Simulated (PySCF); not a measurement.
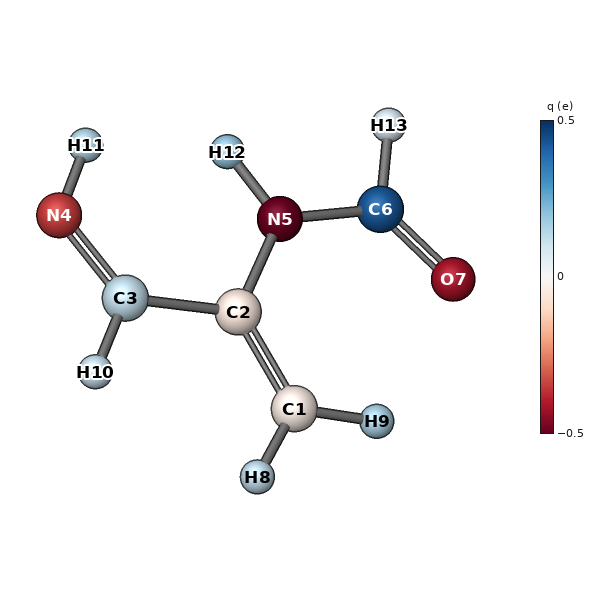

Atoms are coloured by their Mulliken charges. Computed geometry: GFN2-xTB optimisation. No frequency run is at hand to confirm it as a minimum. Level of theory: PBE0/pcSseg-1, gas phase (PySCF 2.14.0).

Q: Which atom carries the highest charge (most positive or least negative)?

A: C6 (0.42 e).

Q: And the lowest?

A: N5 (−0.50 e).

List the Mulliken charges.

```csv
atom,value (e)
C1,−0.04
C2,−0.05
C3,0.12
N4,−0.35
N5,−0.50
C6,0.42
O7,−0.41
H8,0.12
H9,0.16
H10,0.11
H11,0.15
H12,0.18
H13,0.08
```

Mulliken values depend strongly on the basis set and can even reverse the polarity of a bond.

Timing: the PBE0/pcSseg-1 NMR shielding run behind this (13 atoms in its input) needed 30 s of wall time on one thread of Arm Neoverse N1, with a peak memory of 0.7 GiB. The host was shared with other jobs.
